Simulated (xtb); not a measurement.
# Property calculation of ZrH₃S₃Cl

ZrH₃S₃Cl, SMILES [SH][Zr]([SH])([SH])[Cl], computed with GFN1-xTB, GBSA solvent methanol (xtb 6.7.1).

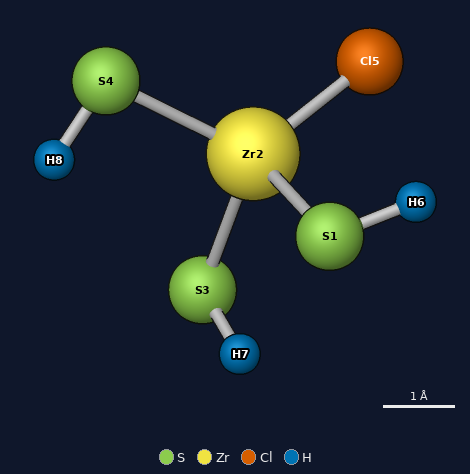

The structure as given in the input (ball-and-stick view, seen at a tilt; atoms are numbered from 1 in the order of the input). Sticks mark near contacts. Bond lengths as drawn: Cl–Zr 2.27 Å, H–S 1.33 to 1.35 Å and S–Zr 2.44 to 2.47 Å.

The input (mol.xyz)
```
8

S      0.11898     1.50314     1.46848
Zr    -0.44792    -0.42073     0.03172
S      0.37766     0.39984    -2.13245
S      0.99971    -2.31689     0.55186
Cl    -2.69186    -0.63432     0.28124
H     -1.14768     1.79474     1.78164
H      0.76786     1.58458    -1.65823
H      1.97847    -1.91769    -0.29307
```

File detailed.inp
```
$gbsa
   gbsagrid=vtight
$end
```

Hardware: 1 thread of Arm Neoverse N1, 98 GiB of memory available, shared host.

Launch command:
```bash
xtb mol.xyz --acc 30 --input detailed.inp --lmo --gbsa methanol --gfn 1 --json | tee xtb.out
```

The program's output
```
* xtb version 6.7.1
   ID    Z sym.   atoms
    1   16 S      1, 3, 4
    2   40 Zr     2
    3   17 Cl     5
    4    1 H      6-8

           -------------------------------------------------
          |                Calculation Setup                |
           -------------------------------------------------

          program call               : xtb mol.xyz --acc 30 --input detailed.inp --lmo --gbsa methanol --gfn 1 --json
          coordinate file            : mol.xyz
          omp threads                :                     1

           -------------------------------------------------
          |                 G F N 1 - x T B                 |
           -------------------------------------------------

      * Hamiltonian:
        H0-scaling (s, p, d)           1.850000    2.250000    2.000000
        zeta-weighting                 0.000000
      * Dispersion:
        s8                             2.400000
        a1                             0.630000
        a2                             5.000000
        s9                             0.000000
      * Repulsion:
        kExp                           1.500000
        rExp                           1.000000
      * Coulomb:
        alpha                          2.000000
        third order                    atomic
        anisotropic                    false
      * Halogen bond correction:
        rad-scale                      1.300000
        damping                        0.440000

      * Solvation model:               GBSA
        Solvent                        methanol
        Parameter file                 internal GFN1-xTB/GBSA
        Dielectric constant                3.3600E+01
        Reference state                gsolv [1 M gas/solution]
        Free energy shift                  2.3782E-03 Eh       1.4924E+00 kcal/mol
        Temperature                        2.9815E+02 K
        Density                            7.9200E-01 kg/L
        Solvent mass                       3.2040E+01 g/mol
        Interaction kernel             Still
        Born radius scaling (c1)           1.6509E+00
        Born radii integrator          GBOBC
        Born offset                        7.8003E-02 a0       1.4740E-01 AA
        H-bond correction              true
        Ion screening                  false
        Surface tension                    1.0000E-05 Eh       1.5569E+01 dyn/cm
        Grid points                              2030 per atom

          ...................................................
          :                      SETUP                      :
          :.................................................:
          :  # basis functions                  56          :
          :  # atomic orbitals                  51          :
          :  # shells                           21          :
          :  # electrons                        32          :
          :  # halogen bonds                     3          :
          :  max. iterations                   250          :
          :  Hamiltonian                  GFN1-xTB          :
          :  restarted?                      false          :
          :  GBSA solvation                   true          :
          :  PC potential                    false          :
          :  electronic temp.          300.0000000     K    :
          :  accuracy                   30.0000000          :
          :  -> integral cutoff          0.2000000E+02      :
          :  -> integral neglect         0.3000000E-06      :
          :  -> SCF convergence          0.3000000E-04 Eh   :
          :  -> wf. convergence          0.6000000E-03 e    :
          :  Broyden damping             0.4000000          :
          :  net charge                          0          :
          :  unpaired electrons                  0          :
          ...................................................

 iter      E             dE          RMSdq      gap      omega  full diag
   1    -18.6004770 -0.186005E+02  0.670E+00    2.33       0.0  T
   2    -18.6020615 -0.158452E-02  0.370E+00    1.76       1.0  T
   3    -18.5849387  0.171228E-01  0.266E+00    2.59       1.0  T
   4    -18.6083198 -0.233811E-01  0.265E-01    2.05       1.0  T
   5    -18.6085559 -0.236036E-03  0.151E-01    1.95       1.0  T
   6    -18.6086768 -0.120915E-03  0.225E-02    1.98       1.6  T
   7    -18.6086789 -0.208223E-05  0.871E-03    1.99       4.1  T
   8    -18.6086792 -0.351272E-06  0.445E-04    1.99      79.4  T
   9    -18.6086792  0.278749E-09  0.575E-04    1.99      61.5  T

   *** convergence criteria satisfied after 9 iterations ***

         #    Occupation            Energy/Eh            Energy/eV
      -------------------------------------------------------------
         1        2.0000           -0.9359689             -25.4690
       ...           ...                  ...                  ...
        10        2.0000           -0.4920493             -13.3893
        11        2.0000           -0.4438199             -12.0770
        12        2.0000           -0.4220728             -11.4852
        13        2.0000           -0.4176213             -11.3641
        14        2.0000           -0.4098427             -11.1524
        15        2.0000           -0.4054192             -11.0320
        16        2.0000           -0.4019115             -10.9366 (HOMO)
        17                         -0.3288843              -8.9494 (LUMO)
        18                         -0.3244109              -8.8277
        19                         -0.3061319              -8.3303
        20                         -0.2993204              -8.1449
        21                         -0.2939024              -7.9975
       ...                                ...                  ...
        51                          0.8553355              23.2749
      -------------------------------------------------------------
                  HL-Gap            0.0730272 Eh            1.9872 eV
             Fermi-level           -0.3653979 Eh           -9.9430 eV

 localization/xTB-IFF output generation
 averaging CT terms over            3  occ. levels
 averaging CT terms over            2  virt. levels
 dipole moment (au) with gauge at origin
     X       Y       Z
   0.3292   0.3411  -0.1415  total (Debye):    1.258
cpu  time for init local
 initialization of trafo matrix to unity
iteration     50  convergence  0.19134001D-02
iteration    100  convergence  0.24247139D-04

 converged in    137 iterations, threshold :   0.99640581D-06
 lmo centers(Z=2) and atoms on file <lmocent.coord>
 LMO Fii/eV  ncent    charge center   contributions...
    1 LP    -16.83   1.07  -6.82254  -1.47076   0.63734    5  Cl:  0.97
    2 LP    -16.44   1.17  -3.73602  -1.76221   2.53378    5  Cl:  0.92    2  Zr:  0.08
    3 LP    -16.41   1.16  -4.35171   1.06242   0.00278    5  Cl:  0.93    2  Zr:  0.07
    4 LP    -16.39   1.18  -3.89042  -2.53123  -1.24465    5  Cl:  0.92    2  Zr:  0.08
    5 LP    -15.84   1.12   2.42874  -5.31323   2.46289    4  S :  0.94
    6 sigma -15.76   2.07   2.95095  -3.90152   0.10925    4  S :  0.56    8  H :  0.41
    7 sigma -15.75   2.06   1.12628   2.04862  -3.46805    3  S :  0.56    7  H :  0.41
    8 sigma -15.71   2.06  -1.19002   3.13344   3.09462    1  S :  0.56    6  H :  0.41
    9 LP    -15.22   1.14  -1.16661   1.00919  -5.14397    3  S :  0.93
   10 LP    -15.13   1.14   1.10848   1.58912   4.50676    1  S :  0.93
   11 LP    -15.10   1.14   0.80029   4.15250   0.90345    1  S :  0.93
   12 LP    -14.99   1.15   2.63400  -0.74962  -3.73348    3  S :  0.93    2  Zr:  0.07
   13 LP    -14.40   1.26  -0.42723  -4.61003  -0.87286    4  S :  0.88    2  Zr:  0.12
   14 sigma -14.03   1.41   1.50364  -3.44245   1.29384    4  S :  0.82    2  Zr:  0.18
   15 sigma -13.83   1.50   0.22272   0.37344  -3.10775    3  S :  0.79    2  Zr:  0.22
   16 sigma -13.75   1.51   0.01397   1.93372   2.14648    1  S :  0.78    2  Zr:  0.22
 files:
 coordprot.0/xtbscreen.xyz/xtblmoinfo/lmocent.coord
 with protonation site input, xtbdock and
 LMO center info written

 SCC (total)                   0 d,  0 h,  0 min,  0.028 sec
 SCC setup                      ...        0 min,  0.001 sec (  2.731%)
 Dispersion                     ...        0 min,  0.000 sec (  0.118%)
 classical contributions        ...        0 min,  0.000 sec (  0.050%)
 integral evaluation            ...        0 min,  0.004 sec ( 13.840%)
 iterations                     ...        0 min,  0.006 sec ( 21.441%)
 molecular gradient             ...        0 min,  0.007 sec ( 24.334%)
 printout                       ...        0 min,  0.011 sec ( 37.414%)

         :::::::::::::::::::::::::::::::::::::::::::::::::::::
         ::                     SUMMARY                     ::
         :::::::::::::::::::::::::::::::::::::::::::::::::::::
         :: total energy             -18.539591332412 Eh    ::
         :: w/o Gsasa/hb/shift       -18.517744468710 Eh    ::
         :: gradient norm              0.066335351721 Eh/a0 ::
         :: HOMO-LUMO gap              1.987171914088 eV    ::
         ::.................................................::
         :: SCC energy               -18.608679207763 Eh    ::
         :: -> electrostatic           0.092708201298 Eh    ::
         :: -> Gsolv                  -0.035056734770 Eh    ::
         ::    -> Gelec               -0.013209871067 Eh    ::
         ::    -> Gsasa               -0.006312932510 Eh    ::
         ::    -> Ghb                 -0.017912157978 Eh    ::
         ::    -> Gshift               0.002378226786 Eh    ::
         :: repulsion energy           0.074052061047 Eh    ::
         :: dispersion energy         -0.004964185696 Eh    ::
         :: halogen bond corr.         0.000000000000 Eh    ::
         :: add. restraining           0.000000000000 Eh    ::
         :: total charge              -0.000000000000 e     ::
         :::::::::::::::::::::::::::::::::::::::::::::::::::::

           -------------------------------------------------
          |                Property Printout                |
           -------------------------------------------------

    * Orbital Energies and Occupations

         #    Occupation            Energy/Eh            Energy/eV
      -------------------------------------------------------------
         1        2.0000           -0.9359689             -25.4690
       ...           ...                  ...                  ...
         4        2.0000           -0.8501651             -23.1342
         5        2.0000           -0.5165439             -14.0559
         6        2.0000           -0.5132148             -13.9653
         7        2.0000           -0.5083611             -13.8332
         8        2.0000           -0.5058206             -13.7641
         9        2.0000           -0.4942658             -13.4497
        10        2.0000           -0.4920493             -13.3893
        11        2.0000           -0.4438199             -12.0770
        12        2.0000           -0.4220728             -11.4852
        13        2.0000           -0.4176213             -11.3641
        14        2.0000           -0.4098427             -11.1524
        15        2.0000           -0.4054192             -11.0320
        16        2.0000           -0.4019115             -10.9366 (HOMO)
        17                         -0.3288843              -8.9494 (LUMO)
        18                         -0.3244109              -8.8277
        19                         -0.3061319              -8.3303
        20                         -0.2993204              -8.1449
        21                         -0.2939024              -7.9975
        22                         -0.1277906              -3.4774
        23                         -0.1237950              -3.3686
        24                         -0.1172613              -3.1908
        25                         -0.0620364              -1.6881
        26                         -0.0577591              -1.5717
        27                         -0.0533209              -1.4509
       ...                                ...                  ...
        51                          0.8553355              23.2749
      -------------------------------------------------------------
                  HL-Gap            0.0730272 Eh            1.9872 eV
             Fermi-level           -0.3653979 Eh           -9.9430 eV

  Mulliken/CM5 charges         n(s)   n(p)   n(d)
     1     -0.42594 -0.58824   1.811  4.622 -0.008
     2      1.19126  1.59663   0.501  1.108  1.200
     3     -0.43147 -0.59619   1.809  4.630 -0.008
     4     -0.42432 -0.58948   1.810  4.623 -0.008
     5     -0.46868 -0.58027   1.832  5.640 -0.004
     6      0.18567  0.25241   0.814  0.000  0.000
     7      0.18925  0.25667   0.811  0.000  0.000
     8      0.18423  0.24846   0.816  0.000  0.000

Wiberg/Mayer (AO) data.
largest (>0.10) Wiberg bond orders for each atom

 ---------------------------------------------------------------------------
     #   Z sym  total        # sym  WBO       # sym  WBO       # sym  WBO
 ---------------------------------------------------------------------------
     1  16      2.166 --     2      1.179     6      0.920
     2  40      4.572 --     4      1.189     3      1.187     1      1.179
                             5      0.898
     3  16      2.165 --     2      1.187     7      0.915
     4  16      2.167 --     2      1.189     8      0.914
     5  17      0.953 --     2      0.898
     6   1      0.962 --     1      0.920
     7   1      0.965 --     3      0.915
     8   1      0.966 --     4      0.914
 ---------------------------------------------------------------------------

Topologies differ in total number of bonds
Writing topology from bond orders to xtbtopo.mol

 dipole moment from electron density (au)
     X       Y       Z
   0.3292   0.3411  -0.1415  total (Debye):    1.258

           -------------------------------------------------
          | TOTAL ENERGY              -18.539591332412 Eh   |
          | GRADIENT NORM               0.066335351721 Eh/α |
          | HOMO-LUMO GAP               1.987171914088 eV   |
           -------------------------------------------------

------------------------------------------------------------------------
------------------------------------------------------------------------
 total:
 *  cpu-time:     0 d,  0 h,  0 min,  0.038 sec
 * ratio c/w:     0.999 speedup
 SCF:
 *  cpu-time:     0 d,  0 h,  0 min,  0.029 sec
 * ratio c/w:     0.999 speedup
```

Standard error
```
normal termination of xtb
```

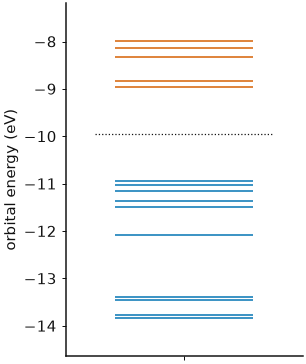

Orbital energies near the frontier; the dotted line parts filled from empty levels, and levels within 0.02 eV of each other stand side by side. Highest filled −10.94 eV, lowest empty −8.95 eV, 1.99 eV apart.

Key numbers

| quantity | value |
| --- | --- |
| outcome | converged |
| electrons treated | 32 |
| total energy | −18.539591 hartree |
| dispersion energy | −0.004964 hartree |
| solvation energy | −0.035057 hartree |
| basis functions | 56 |
| HOMO | −10.94 eV |
| LUMO | −8.95 eV |
| dipole moment | 1.26 D |
| peak memory | 0.072 GiB |

Settings chosen away from the usual ones: method = gfn1-xtb; task = lmo; x = {"surface_grid": "vtight", "accuracy": 30}; geo = {"rattle": 0.01}; partner = rattled; sm = GBSA; solvent = methanol. These settings are looser than, or depart from, a standard set-up, so the numbers are not reference values for this system.
